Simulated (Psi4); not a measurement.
## Single-point calculation of C₂HBF₂

System: C₂HBF₂.
Method: r2SCAN/STO-3G, RKS, dispersion D4 (Psi4 1.11).

The geometry comes from this level: PBE0-D4/def2-TZVP.

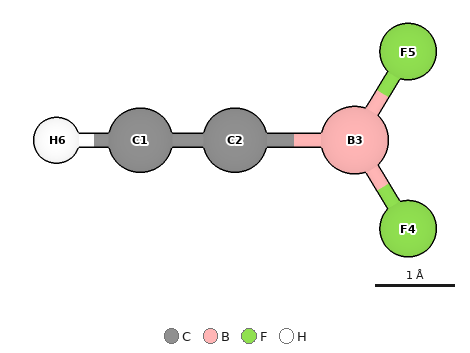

Figure 1. The structure as given in the input (ball-and-stick view, seen at a tilt; atoms are numbered from 1 in the order of the input).

**Input (job.dat)**
```
memory 1.6 GB

molecule geom {
  0 1
  C     -0.883700     0.450800     1.253400
  C     -0.218600     0.106200     0.311700
  B      0.622000    -0.329200    -0.878400
  F      0.153600    -1.179500    -1.766600
  F      1.841700     0.131700    -1.054100
  H     -1.473000     0.756000     2.087900
  units angstrom
  symmetry c1
}

set basis STO-3G

e = energy('r2scan-d4')
```

Launch command:
```bash
psi4 job.dat job.out -n 1
```

**The program's output**
```
Psi4 1.11 release

   => Loading Basis Set <=

    Name: STO-3G
    Role: ORBITAL
    Keyword: BASIS

   => R2SCAN-D4(BJ,EEQ)ATM: Empirical Dispersion <=

        a1 =       0.515592
        a2 =       5.773429
       alp =      16.000000
        s6 =       1.000000
        s8 =       0.601875
        s9 =       1.000000
        ga =       3.000000
        gc =       2.000000
        wf =       6.000000

         ---------------------------------------------------------
                                   SCF
                              RKS Reference
                        1 Threads,   1525 MiB Core
         ---------------------------------------------------------

  ==> Geometry <==

    Molecular point group: c1
    Full point group: C1

    Geometry (in Angstrom), charge = 0, multiplicity = 1:

       Center              X                  Y                   Z               Mass
    ------------   -----------------  -----------------  -----------------  -----------------
         C           -1.289612410883     0.668122238856     1.825912875598    12.000000000000
         C           -0.624512410883     0.323522238856     0.884212875598    12.000000000000
         B            0.216087589117    -0.111877761144    -0.305887124402    11.009305360000
         F           -0.252312410883    -0.962177761144    -1.194087124402    18.998403162730
         F            1.435787589117     0.349022238856    -0.481587124402    18.998403162730
         H           -1.878912410883     0.973322238856     2.660412875598     1.007825032230

  Running in c1 symmetry.

  Rotational constants: A =      0.34957  B =      0.12259  C =      0.09076 [cm^-1]
  Rotational constants: A =  10479.93473  B =   3675.05429  C =   2720.90138 [MHz]
  Nuclear repulsion =  133.521777161654995

  Charge       = 0
  Multiplicity = 1
  Electrons    = 36
  Nalpha       = 18
  Nbeta        = 18

  ==> Algorithm <==

  SCF Algorithm Type is DF.
  DIIS enabled.
  MOM disabled.
  Fractional occupation disabled.
  Guess Type is SAD.
  Energy threshold   = 1.00e-06
  Density threshold  = 1.00e-06
  Integral threshold = 1.00e-12

  ==> Primary Basis <==

  Basis Set: STO-3G
    Blend: STO-3G
    Number of shells: 16
    Number of basis functions: 26
    Number of Cartesian functions: 26
    Spherical Harmonics?: true
    Max angular momentum: 1

  ==> DFT Potential <==

   => LibXC <=

    Version 7.1.2

   => Composite Functional: R2SCAN-D4BJEEQATM <=

    r2SCAN Meta-GGA XC Functional  (0.1021/acs.jpclett.0c02405)

    Deriv               =              1
    GGA                 =           TRUE
    Meta                =           TRUE

    Exchange Hybrid     =          FALSE
    MP2 Hybrid          =          FALSE

   => Exchange Functionals <=

    1.0000   XC_MGGA_X_R2SCAN

   => Correlation Functionals <=

    1.0000   XC_MGGA_C_R2SCAN

   => LibXC Density Thresholds  <==

    XC_MGGA_C_R2SCAN:  1.00E-15
    XC_MGGA_X_R2SCAN:  1.00E-11

   => Molecular Quadrature <=

    Radial Scheme          =       TREUTLER
    Pruning Scheme         =           NONE
    Nuclear Scheme         =       TREUTLER

    Blocking Scheme        =         OCTREE
    BS radius alpha        =              1
    Pruning alpha          =              1
    Radial Points          =             75
    Spherical Points       =            302
    Total Points           =         127411
    Total Blocks           =           1028
    Max Points             =            255
    Max Functions          =             24
    Weights Tolerance      =       1.00E-15

   => Loading Basis Set <=

    Name: (STO-3G AUX)
    Role: JKFIT
    Keyword: DF_BASIS_SCF

  ==> Integral Setup <==

  DFHelper Memory: AOs need 0.003 GiB; user supplied 0.921 GiB.
  SCF_SUBTYPE=INCORE selected. In-core MEM_DF algorithm will be used.
  Using in-core AOs.

  ==> MemDFJK: Density-Fitted J/K Matrices <==

    J tasked:                   Yes
    K tasked:                    No
    wK tasked:                   No
    Memory [MiB]:               942
    Algorithm:                 Core
    Schwarz Cutoff:           1E-12
    Mask sparsity (%):       1.7751
    Fitting Condition:        1E-10

   => Auxiliary Basis Set <=

  Basis Set: (STO-3G AUX)
    Blend: DEF2-UNIVERSAL-JKFIT
    Number of shells: 131
    Number of basis functions: 397
    Number of Cartesian functions: 473
    Spherical Harmonics?: true
    Max angular momentum: 4

  Cached 100.0% of DFT collocation blocks in 0.197 [GiB].

  Minimum eigenvalue in the overlap matrix is 1.3685258491E-01.
  Reciprocal condition number of the overlap matrix is 6.6299887666E-02.
    Using symmetric orthogonalization.

  ==> Pre-Iterations <==

  SCF Guess: Superposition of Atomic Densities via on-the-fly atomic UHF (no occupation information).

   -------------------------
    Irrep   Nso     Nmo
   -------------------------
     A         26      26
   -------------------------
    Total      26      26
   -------------------------

  ==> Iterations <==

                           Total Energy        Delta E     RMS |[F,P]|

   @DF-RKS iter SAD:  -295.65957673488731   -2.95660e+02   0.00000e+00
   @DF-RKS iter   1:  -297.12603326875416   -1.46646e+00   6.39279e-03 ADIIS/DIIS
   @DF-RKS iter   2:  -297.12592043935155    1.12829e-04   6.79212e-03 ADIIS/DIIS
   @DF-RKS iter   3:  -297.14500752198461   -1.90871e-02   1.45329e-03 ADIIS/DIIS
   @DF-RKS iter   4:  -297.14555171999524   -5.44198e-04   1.18750e-03 ADIIS/DIIS
   @DF-RKS iter   5:  -297.14607916642495   -5.27446e-04   1.47436e-04 ADIIS/DIIS
   @DF-RKS iter   6:  -297.14609013004269   -1.09636e-05   4.38237e-06 DIIS
   @DF-RKS iter   7:  -297.14609013870142   -8.65873e-09   1.68709e-06 DIIS
   @DF-RKS iter   8:  -297.14609013964241   -9.40986e-10   9.66899e-07 DIIS
  Energy and wave function converged.

  ==> Post-Iterations <==

   Electrons on quadrature grid:
      Ntotal   =   36.0000233351 ; deviation = 2.334e-05

    Orbital Energies [Eh]
    ---------------------

    Doubly Occupied:

       1A    -24.227132     2A    -24.226947     3A     -9.825085
       4A     -9.801763     5A     -6.514080     6A     -1.113373
       7A     -1.081102     8A     -0.658361     9A     -0.490261
      10A     -0.415189    11A     -0.368762    12A     -0.343866
      13A     -0.322724    14A     -0.222771    15A     -0.212340
      16A     -0.209646    17A     -0.198441    18A     -0.188323

    Virtual:

      19A      0.053600    20A      0.134177    21A      0.239484
      22A      0.311426    23A      0.394808    24A      0.549693
      25A      0.556430    26A      1.107592

    Final Occupation by Irrep:
              A
    DOCC [    18 ]
    NA   [    18 ]
    NB   [    18 ]

  @DF-RKS Final Energy:  -297.14609013964241

   => Energetics <=

    Nuclear Repulsion Energy =            133.5217771616549953
    One-Electron Energy =                -676.8910759698297852
    Two-Electron Energy =                 282.5276484900291507
    DFT Exchange-Correlation Energy =     -36.3036335176019449
    Empirical Dispersion Energy =          -0.0008063038947984
    VV10 Nonlocal Energy =                  0.0000000000000000
    Total Energy =                       -297.1460901396424106

Computation Completed

Properties will be evaluated at   0.000000,   0.000000,   0.000000 [a0]

Properties computed using the SCF density matrix

 Multipole Moments:

 ------------------------------------------------------------------------------------
     Multipole            Electronic (a.u.)      Nuclear  (a.u.)        Total (a.u.)
 ------------------------------------------------------------------------------------

 L = 1.  Multiply by 2.5417464519 to convert [e a0] to [Debye]
 Dipole X            :          3.0459090           -3.0839325           -0.0380235
 Dipole Y            :         -1.5777390            1.5975756            0.0198366
 Dipole Z            :         -4.3124623            4.3665212            0.0540589
 Magnitude           :                                                    0.0690047

 ------------------------------------------------------------------------------------

	total time  =          4 seconds =       0.07 minutes

    Psi4 run time: 0:00:04.19
```

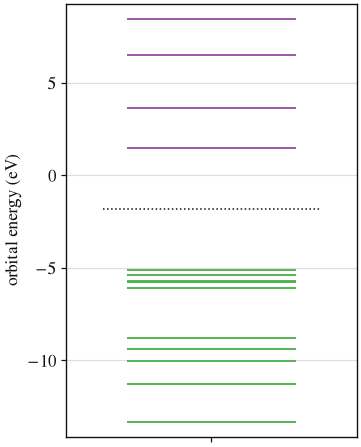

Figure 2. Orbital energies near the frontier; the dotted line parts filled from empty levels, and levels within 0.02 eV of each other stand side by side. Highest filled −5.12 eV, lowest empty 1.46 eV, 6.58 eV apart.

**Key numbers**

```json
{"quantity": "outcome", "value": "converged"}
{"quantity": "total energy", "value": "−297.146090 hartree"}
{"quantity": "dispersion energy", "value": "−0.000806 hartree"}
{"quantity": "basis functions", "value": "26"}
{"quantity": "HOMO", "value": "−5.12 eV"}
{"quantity": "LUMO", "value": "1.46 eV"}
{"quantity": "dipole moment", "value": "0.18 D"}
{"quantity": "hardware", "value": "1 thread of Intel Xeon (Granite Rapids), 64 GiB of memory available, shared host"}
{"quantity": "wall time", "value": "5.1 s"}
{"quantity": "peak memory", "value": "0.42 GiB"}
```
